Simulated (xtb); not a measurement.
## Energy and gradient calculation of CH₆GaOSb

CH₆GaOSb, SMILES [CH3][Sb]([OH])[GaH2], computed with GFN2-xTB (xtb 6.7.1).

The geometry was optimised with GFN2-xTB.

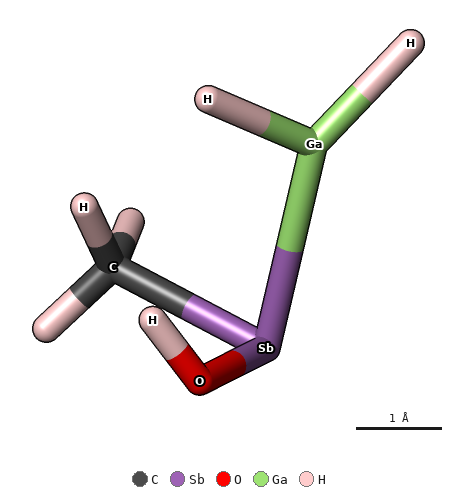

The input geometry (stick view, seen at a tilt). Sticks mark near contacts. Bond lengths as drawn: C–H 1.08 to 1.09 Å, C–Sb 2.18 Å, Ga–H 1.65 to 1.67 Å, Ga–Sb 2.65 Å, H–O 0.96 Å and O–Sb 1.97 Å.

**Input file (struc.xyz)**
```
10
CH6GaOSb
C     -0.329085     1.460474     0.416474
Sb    -0.291727     0.505969    -1.540416
O     -1.717850    -0.769584    -1.060290
Ga     1.384757    -1.194799    -0.383578
H      0.537956     2.105279     0.524110
H     -0.297858     0.678151     1.175500
H     -1.231537     2.047854     0.545690
H     -1.620941    -1.073184    -0.153309
H      2.879012    -1.894832    -0.505812
H      0.687272    -1.865326     0.981632
```

Launch command:
```bash
xtb struc.xyz --grad --gfn 2 --acc 3 > run.log
```

**Log**
```
* xtb version 6.7.1
   ID    Z sym.   atoms
    1    6 C      1
    2   51 Sb     2
    3    8 O      3
    4   31 Ga     4
    5    1 H      5-10

           -------------------------------------------------
          |                Calculation Setup                |
           -------------------------------------------------

          program call               : xtb struc.xyz --grad --gfn 2 --acc 3
          coordinate file            : struc.xyz
          omp threads                :                     1

           -------------------------------------------------
          |                 G F N 2 - x T B                 |
           -------------------------------------------------

      * Hamiltonian:
        H0-scaling (s, p, d)           1.850000    2.230000    2.230000
        zeta-weighting                 0.500000
      * Dispersion:
        s8                             2.700000
        a1                             0.520000
        a2                             5.000000
        s9                             5.000000
      * Repulsion:
        kExp                           1.500000    1.000000
        rExp                           1.000000
      * Coulomb:
        alpha                          2.000000
        third order                    shell-resolved
        anisotropic                    true
        a3                             3.000000
        a5                             4.000000
        cn-shift                       1.200000
        cn-exp                         4.000000
        max-rad                        5.000000

          ...................................................
          :                      SETUP                      :
          :.................................................:
          :  # basis functions                  34          :
          :  # atomic orbitals                  32          :
          :  # shells                           16          :
          :  # electrons                        24          :
          :  max. iterations                   250          :
          :  Hamiltonian                  GFN2-xTB          :
          :  restarted?                      false          :
          :  GBSA solvation                  false          :
          :  PC potential                    false          :
          :  electronic temp.          300.0000000     K    :
          :  accuracy                    3.0000000          :
          :  -> integral cutoff          0.2022879E+02      :
          :  -> integral neglect         0.3000000E-07      :
          :  -> SCF convergence          0.3000000E-05 Eh   :
          :  -> wf. convergence          0.3000000E-03 e    :
          :  Broyden damping             0.4000000          :
          :  net charge                          0          :
          :  unpaired electrons                  0          :
          ...................................................

 iter      E             dE          RMSdq      gap      omega  full diag
   1    -12.7115366 -0.127115E+02  0.870E+00    3.22       0.0  T
   2    -12.7432808 -0.317441E-01  0.708E+00    3.05       1.0  T
   3    -12.7477322 -0.445149E-02  0.407E+00    3.07       1.0  T
   4    -12.7319148  0.158174E-01  0.225E+00    3.04       1.0  T
   5    -12.7497349 -0.178201E-01  0.917E-01    3.05       1.0  T
   6    -12.7507104 -0.975453E-03  0.602E-01    3.07       1.0  T
   7    -12.7507733 -0.628749E-04  0.184E-01    3.05       1.0  T
   8    -12.7508790 -0.105745E-03  0.117E-01    3.06       1.0  T
   9    -12.7508857 -0.665687E-05  0.590E-02    3.06       1.0  T
  10    -12.7508862 -0.571526E-06  0.735E-03    3.06       4.3  T
  11    -12.7508862  0.211538E-07  0.360E-03    3.06       8.8  T
  12    -12.7508862 -0.304790E-07  0.979E-04    3.06      32.3  T
  13    -12.7508862 -0.202100E-09  0.243E-04    3.06     130.4  T

   *** convergence criteria satisfied after 13 iterations ***

         #    Occupation            Energy/Eh            Energy/eV
      -------------------------------------------------------------
         1        2.0000           -0.8380445             -22.8044
       ...           ...                  ...                  ...
         6        2.0000           -0.4948438             -13.4654
         7        2.0000           -0.4893299             -13.3153
         8        2.0000           -0.4655349             -12.6678
         9        2.0000           -0.4616312             -12.5616
        10        2.0000           -0.4113733             -11.1940
        11        2.0000           -0.4076680             -11.0932
        12        2.0000           -0.3645671              -9.9204 (HOMO)
        13                         -0.2520554              -6.8588 (LUMO)
        14                         -0.2276391              -6.1944
        15                         -0.1846613              -5.0249
        16                         -0.1570686              -4.2741
        17                         -0.1134400              -3.0869
       ...                                ...                  ...
        32                          1.5230970              41.4456
      -------------------------------------------------------------
                  HL-Gap            0.1125118 Eh            3.0616 eV
             Fermi-level           -0.3083113 Eh           -8.3896 eV

 SCC (total)                   0 d,  0 h,  0 min,  0.014 sec
 SCC setup                      ...        0 min,  0.000 sec (  1.062%)
 Dispersion                     ...        0 min,  0.000 sec (  0.525%)
 classical contributions        ...        0 min,  0.000 sec (  0.630%)
 integral evaluation            ...        0 min,  0.002 sec ( 14.491%)
 iterations                     ...        0 min,  0.008 sec ( 53.277%)
 molecular gradient             ...        0 min,  0.004 sec ( 28.493%)
 printout                       ...        0 min,  0.000 sec (  1.310%)

         :::::::::::::::::::::::::::::::::::::::::::::::::::::
         ::                     SUMMARY                     ::
         :::::::::::::::::::::::::::::::::::::::::::::::::::::
         :: total energy             -12.671828904369 Eh    ::
         :: gradient norm              0.000032788937 Eh/a0 ::
         :: HOMO-LUMO gap              3.061600772557 eV    ::
         ::.................................................::
         :: SCC energy               -12.750878777048 Eh    ::
         :: -> isotropic ES            0.056183160524 Eh    ::
         :: -> anisotropic ES          0.001957380557 Eh    ::
         :: -> anisotropic XC          0.002505411658 Eh    ::
         :: -> dispersion             -0.006982291178 Eh    ::
         :: repulsion energy           0.079049872679 Eh    ::
         :: add. restraining           0.000000000000 Eh    ::
         :: total charge               0.000000000000 e     ::
         :::::::::::::::::::::::::::::::::::::::::::::::::::::

           -------------------------------------------------
          |                Property Printout                |
           -------------------------------------------------

    * Orbital Energies and Occupations

         #    Occupation            Energy/Eh            Energy/eV
      -------------------------------------------------------------
         1        2.0000           -0.8380445             -22.8044
         2        2.0000           -0.6631286             -18.0446
         3        2.0000           -0.5942162             -16.1694
         4        2.0000           -0.5502229             -14.9723
         5        2.0000           -0.5296347             -14.4121
         6        2.0000           -0.4948438             -13.4654
         7        2.0000           -0.4893299             -13.3153
         8        2.0000           -0.4655349             -12.6678
         9        2.0000           -0.4616312             -12.5616
        10        2.0000           -0.4113733             -11.1940
        11        2.0000           -0.4076680             -11.0932
        12        2.0000           -0.3645671              -9.9204 (HOMO)
        13                         -0.2520554              -6.8588 (LUMO)
        14                         -0.2276391              -6.1944
        15                         -0.1846613              -5.0249
        16                         -0.1570686              -4.2741
        17                         -0.1134400              -3.0869
        18                         -0.0621893              -1.6923
        19                         -0.0398684              -1.0849
        20                          0.0304566               0.8288
        21                          0.0679099               1.8479
        22                          0.0812608               2.2112
        23                          0.1296536               3.5281
       ...                                ...                  ...
        32                          1.5230970              41.4456
      -------------------------------------------------------------
                  HL-Gap            0.1125118 Eh            3.0616 eV
             Fermi-level           -0.3083113 Eh           -8.3896 eV

     #   Z          covCN         q      C6AA      α(0)
     1   6 C        3.663    -0.174    24.195     7.056
     2  51 Sb       2.606     0.366   360.129    36.181
     3   8 O        1.587    -0.518    23.320     6.517
     4  31 Ga       2.611     0.192   213.858    32.795
     5   1 H        0.926     0.028     2.620     2.531
     6   1 H        0.925     0.054     2.271     2.357
     7   1 H        0.926     0.046     2.374     2.410
     8   1 H        0.832     0.309     0.690     1.302
     9   1 H        0.859    -0.132     6.888     4.112
    10   1 H        0.845    -0.171     8.923     4.682

 Mol. C6AA /au·bohr⁶  :       2897.572984
 Mol. C8AA /au·bohr⁸  :     188826.064854
 Mol. α(0) /au        :         99.942637

Wiberg/Mayer (AO) data.
largest (>0.10) Wiberg bond orders for each atom

 ---------------------------------------------------------------------------
     #   Z sym  total        # sym  WBO       # sym  WBO       # sym  WBO
 ---------------------------------------------------------------------------
     1   6 C    3.979 --     5 H    0.981     7 H    0.981     6 H    0.953
                             2 Sb   0.944
     2  51 Sb   3.110 --     3 O    1.114     1 C    0.944     4 Ga   0.695
                            10 H    0.171     9 H    0.168
     3   8 O    2.104 --     2 Sb   1.114     8 H    0.874
     4  31 Ga   2.417 --     9 H    0.747    10 H    0.731     2 Sb   0.695
     5   1 H    0.999 --     1 C    0.981
     6   1 H    0.997 --     1 C    0.953
     7   1 H    0.997 --     1 C    0.981
     8   1 H    0.904 --     3 O    0.874
     9   1 H    0.981 --     4 Ga   0.747     2 Sb   0.168
    10   1 H    0.971 --     4 Ga   0.731     2 Sb   0.171
 ---------------------------------------------------------------------------

Topologies differ in total number of bonds
Writing topology from bond orders to xtbtopo.mol

molecular dipole:
                 x           y           z       tot (Debye)
 q only:        0.092       0.995      -0.390
   full:        0.045       1.322      -0.264       3.428
molecular quadrupole (traceless):
                xx          xy          yy          xz          yz          zz
 q only:       -4.223       2.202      -0.226      -3.987      -1.950       4.449
  q+dip:       -4.275       3.133       0.229      -6.590      -0.830       4.046
   full:       -5.771       5.173       1.251      -5.222       0.982       4.520

           -------------------------------------------------
          | TOTAL ENERGY              -12.671828904369 Eh   |
          | GRADIENT NORM               0.000032788937 Eh/α |
          | HOMO-LUMO GAP               3.061600772557 eV   |
           -------------------------------------------------

------------------------------------------------------------------------
------------------------------------------------------------------------
 total:
 *  cpu-time:     0 d,  0 h,  0 min,  0.036 sec
 * ratio c/w:     0.996 speedup
 SCF:
 *  cpu-time:     0 d,  0 h,  0 min,  0.014 sec
 * ratio c/w:     0.997 speedup
```

**Standard error**
```
normal termination of xtb
```

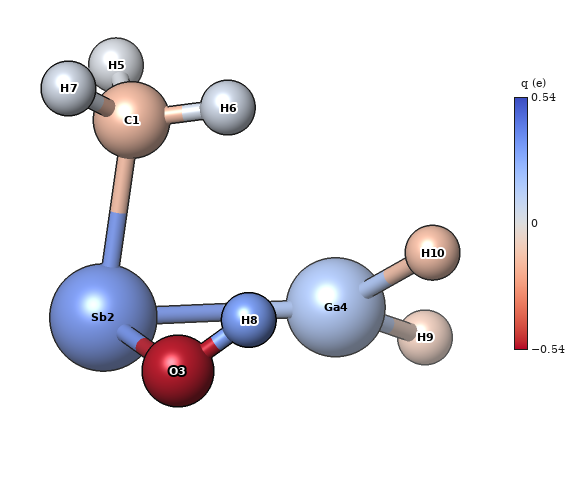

Mulliken charges, as the colour of each atom (ball-and-stick view, seen at a tilt; atoms are numbered from 1 in the order of the input). By element: C −0.17, Sb +0.37, O −0.52, Ga +0.19 and H −0.17 to +0.31 e.

**Summary**

- outcome: converged
- electrons treated: 24
- total energy: −12.671829 hartree
- dispersion energy: −0.006982 hartree
- basis functions: 34
- largest force: 0.001 eV/Å
- HOMO: −9.92 eV
- LUMO: −6.86 eV
- dipole moment: 3.43 D
- hardware: 1 thread of Intel Xeon @ 2.50GHz (Skylake/Cascade Lake), 189 GiB of memory available, shared host
- peak memory: 0.071 GiB

**Notes**

Settings chosen away from the usual ones: method = gfn2-xtb; task = gradient; x = {"accuracy": 3}; geo = {"prev": "A"}.
